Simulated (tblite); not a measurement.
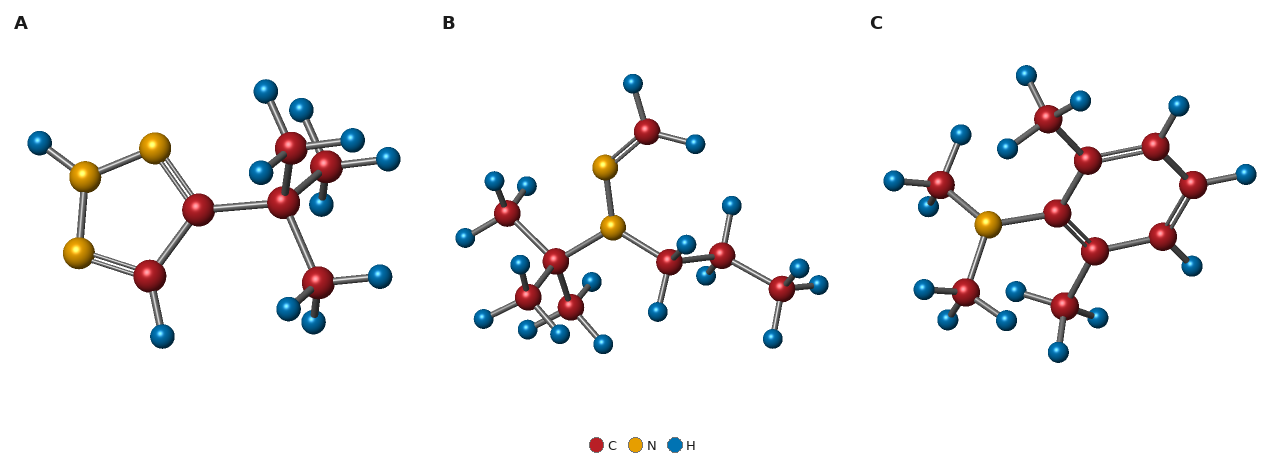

(Drawn from a calculation with tblite.)

```xyz
28
charge 0, multiplicity 1
C    -0.0279    1.7096   -2.4481
N    -0.7515    0.9955   -1.6929
N    -0.3311    0.3353   -0.6289
C     1.0027    0.5067   -0.0921
C     2.0281   -0.4183   -0.7584
C     3.4325   -0.1484   -0.2350
C    -1.3782   -0.2897    0.1816
C    -0.8987   -1.6528    0.6921
C    -1.7487    0.6224    1.3612
C    -2.6144   -0.5037   -0.6940
H    -0.5298    2.1689   -3.2829
H     1.0366    1.9114   -2.3441
H     0.9883    0.3178    0.9819
H     1.3078    1.5519   -0.2361
H     1.7548   -1.4562   -0.5619
H     1.9998   -0.2702   -1.8393
H     4.1493   -0.8230   -0.6966
H     3.7333    0.8740   -0.4545
H     3.4713   -0.2912    0.8432
H    -1.7062   -2.1446    1.2283
H    -0.6082   -2.2833   -0.1443
H    -0.0544   -1.5607    1.3698
H    -0.9138    0.7421    2.0479
H    -2.0338    1.6038    0.9894
H    -2.5855    0.2024    1.9130
H    -2.9985    0.4475   -1.0471
H    -2.3590   -1.1088   -1.5590
H    -3.3860   -1.0111   -0.1213
```

Which panel shows the molecule in this file?

Answer. B. The file holds C8H18N2, `C=NN(CCC)C(C)(C)C`.

Timing: 3 timed runs behind this (inputs of 20 to 28 atoms) took 1.2 to 1.5 s of wall time each, on 1 to 2 threads of various AMD EPYC and Intel Xeon processors. The hosts were shared with other jobs.
